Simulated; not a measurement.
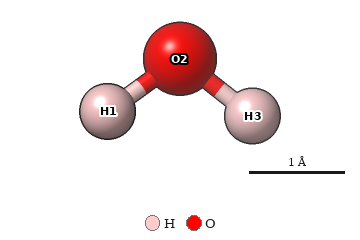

Figure 1. The structure as given in the input (ball-and-stick view, seen at an oblique angle; atoms are numbered from 1 in the order of the input). Bond lengths as drawn: H–O 0.97 Å.

**H2O: geometry relaxation**

H2O, computed with RKS PBE0-D4/def2-SVPD.

Figures and captions count atoms from 1; the log counts them from 0 in places.

Input:
```yaml
crystal:
  periodic: [false, false, false]
  atoms:
    - { symbol: H, position_ang: [-0.004442, 0.0, -0.009228] }
    - { symbol: O, position_ang: [-0.003186, 0.0, 0.962675] }
    - { symbol: H, position_ang: [0.937628, 0.0, 1.206553] }
basis:
  gaussian: { orbitals: def2-SVPD }
hamiltonian:
  xc: pbe0
  dispersion: d4
output:
  forces: true
relax:
  f_tol: 0.003
  max_steps: 120
```

Run on 1 thread of Intel Xeon @ 2.50GHz (Skylake/Cascade Lake), 64 GiB of memory available, shared host.

Launched with:
```bash
dft run input.yaml --threads 1 --pin off --max-ram 2560MiB --backend cpu --events-out ev --progress --plain --runs-dir out
```

The program's output:
```
The last accepted step is kept in [file] (removed where the run ends without a failure and the disk answers)
Engine: dft, x86_64-unknown-linux-gnu
Functional definition: PBE0
  parameter a = 0.25
  parameter kappa = 0.804
  parameter beta = 0.06672455060314922
  exchange = (1 - a)*pbe_x(kappa = kappa, mu = beta*pi^2/3) + a*exact_x
  correlation = pbe_c(beta = beta)
313 factors; their error is unknown
mean field evaluation 1: about -2072.2909 eV, gradient 4.7e1 eV
mean field evaluation 2: about -2065.5618 eV, gradient 7.6e1 eV
mean field evaluation 4: about -2076.0953 eV, gradient 1.5e-1 eV
mean field evaluation 8: about -2076.1046 eV, gradient 1.4e-1 eV
mean field -2076.10461608 eV, -76.2954374066 hartree, gradient 1.1e-5 eV, S^2 0.000000; 0 other end points of the search recorded, 0 dependent functions left out
the calculation of the forces begins
reference -2076.10463952 eV, -76.2954382683 hartree; 5, 5 occupied and 34, 34 virtual orbitals, 313 factors
relax step   1: F+E_penalty+E_count = -2076.10891146 eV  Δ(F+E_penalty+E_count) = +0.000e0 eV  max|allowed force component| = 5.578e-1 eV/Å  Δτ_max = 0.0000 Å  (22 SCF iters, accepted)
these checks for a lower state are left out or cut short: starts, cluster_reference, orbital_swaps, neighbouring_geometries, increment
313 factors; their error is unknown
mean field evaluation 16: about -2076.1000 eV, gradient 8.1e-1 eV
mean field -2076.11048040 eV, -76.2956529163 hartree, gradient 4.0e-6 eV, S^2 0.000000; 0 other end points of the search recorded, 0 dependent functions left out
the calculation of the forces begins
reference -2076.11050385 eV, -76.2956537781 hartree; 5, 5 occupied and 34, 34 virtual orbitals, 313 factors
relax step   2: F+E_penalty+E_count = -2076.11475034 eV  Δ(F+E_penalty+E_count) = -5.839e-3 eV  max|allowed force component| = 1.588e-1 eV/Å  Δτ_max = 0.0068 Å  (26 SCF iters, accepted)
these checks for a lower state are left out or cut short: starts, cluster_reference, orbital_swaps, neighbouring_geometries, increment
313 factors; their error is unknown
mean field -2076.11089722 eV, -76.2956682344 hartree, gradient 4.0e-6 eV, S^2 0.000000; 0 other end points of the search recorded, 0 dependent functions left out
the calculation of the forces begins
reference -2076.11092068 eV, -76.2956690964 hartree; 5, 5 occupied and 34, 34 virtual orbitals, 313 factors
relax step   3: F+E_penalty+E_count = -2076.11515811 eV  Δ(F+E_penalty+E_count) = -4.078e-4 eV  max|allowed force component| = 2.174e-2 eV/Å  Δτ_max = 0.0020 Å  (26 SCF iters, accepted)
these checks for a lower state are left out or cut short: starts, cluster_reference, orbital_swaps, neighbouring_geometries, increment
313 factors; their error is unknown
mean field evaluation 32: about -2076.1018 eV, gradient 1.7e-1 eV
mean field -2076.11094625 eV, -76.2956700362 hartree, gradient 6.1e-6 eV, S^2 0.000000; 0 other end points of the search recorded, 0 dependent functions left out
the calculation of the forces begins
reference -2076.11096972 eV, -76.2956708985 hartree; 5, 5 occupied and 34, 34 virtual orbitals, 313 factors
relax step   4: F+E_penalty+E_count = -2076.11520536 eV  Δ(F+E_penalty+E_count) = -4.725e-5 eV  max|allowed force component| = 1.093e-4 eV/Å  Δτ_max = 0.0015 Å  (19 SCF iters, accepted)
```

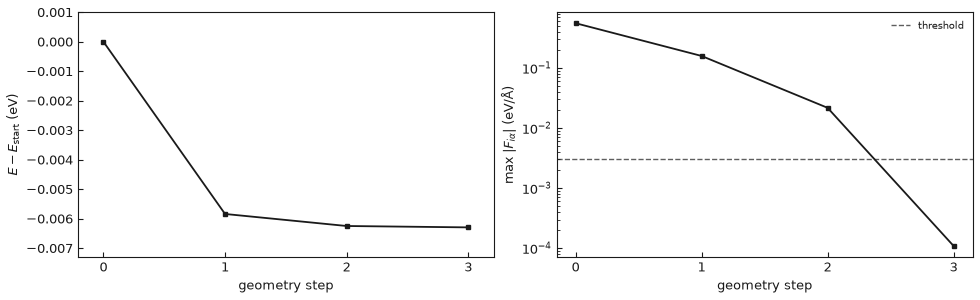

Figure 2. Progress of the relaxation, step by step (the first geometry is step 0 here and step 1 in the log). The largest moves after the best rigid fit, 0.007 Å, are those of H1, O2 and H3. Largest moves by element: H 0.007 Å, O 0.007 Å. Among the contacts that change: H1–O2 0.972 → 0.961 Å. The energy falls by 0.006 eV in 3 geometry steps. Largest force component: 0.56 eV/Å at the start, 0.00011 eV/Å at the end. (Atoms are counted from 1 in the order of the input.)

```
313 factors; their error is unknown
mean field -2076.11094625 eV, -76.2956700362 hartree, gradient 6.2e-6 eV, S^2 0.000000; 1 other end points of the search recorded, 0 dependent functions left out
the calculation of the forces begins
reference -2076.11096972 eV, -76.2956708985 hartree; 5, 5 occupied and 34, 34 virtual orbitals, 313 factors
Total energy: -2076.11522883 eV, -76.2958274180 hartree
Atom 0 at    -0.003410     0.000000    -0.002308 Å, force    -0.000036     0.000000     0.000066 eV/Å
Atom 1 at     0.002225    -0.000000     0.958483 Å, force     0.000109    -0.000000    -0.000085 eV/Å
Atom 2 at     0.931185     0.000000     1.203826 Å, force    -0.000073     0.000000     0.000018 eV/Å
Dipole moment:     0.311213    -0.000000    -0.241148 e Å
```

Trajectory as extended XYZ (Å, eV, eV/Å), 4 frames, from step=1 to step=4:
```
3
Properties=species:S:1:pos:R:3:forces:R:3 step=1 energy=-2076.10891
H    -0.0044    0.0000   -0.0092   -0.0045   0.0000   0.5578
O    -0.0032    0.0000    0.9627    0.5457   0.0000  -0.4228
H     0.9376    0.0000    1.2066   -0.5412   0.0000  -0.1349
3
Properties=species:S:1:pos:R:3:forces:R:3 step=2 energy=-2076.11475
H    -0.0019    0.0000   -0.0030   -0.0283   0.0000   0.1275
O    -0.0003    0.0000    0.9605    0.1588   0.0000  -0.1230
H     0.9322    0.0000    1.2025   -0.1305   0.0000  -0.0045
3
Properties=species:S:1:pos:R:3:forces:R:3 step=3 energy=-2076.11516
H    -0.0021    0.0000   -0.0016   -0.0206   0.0000  -0.0041
O     0.0012    0.0000    0.9592    0.0217   0.0000  -0.0168
H     0.9308    0.0000    1.2024   -0.0012   0.0000   0.0209
3
Properties=species:S:1:pos:R:3:forces:R:3 step=4 energy=-2076.11521
H    -0.0034    0.0000   -0.0023    0.0000   0.0000   0.0001
O     0.0022    0.0000    0.9585    0.0001   0.0000  -0.0001
H     0.9312    0.0000    1.2038   -0.0001   0.0000   0.0000
```

Results in brief:

- outcome: converged
- total energy: −2076.1152 eV
- mean-field energy: −2076.1110 eV
- largest force (length of the vector) at the end: under 0.001 eV/Å
- wall time: 2.8 s
- peak memory: 0.093 GiB
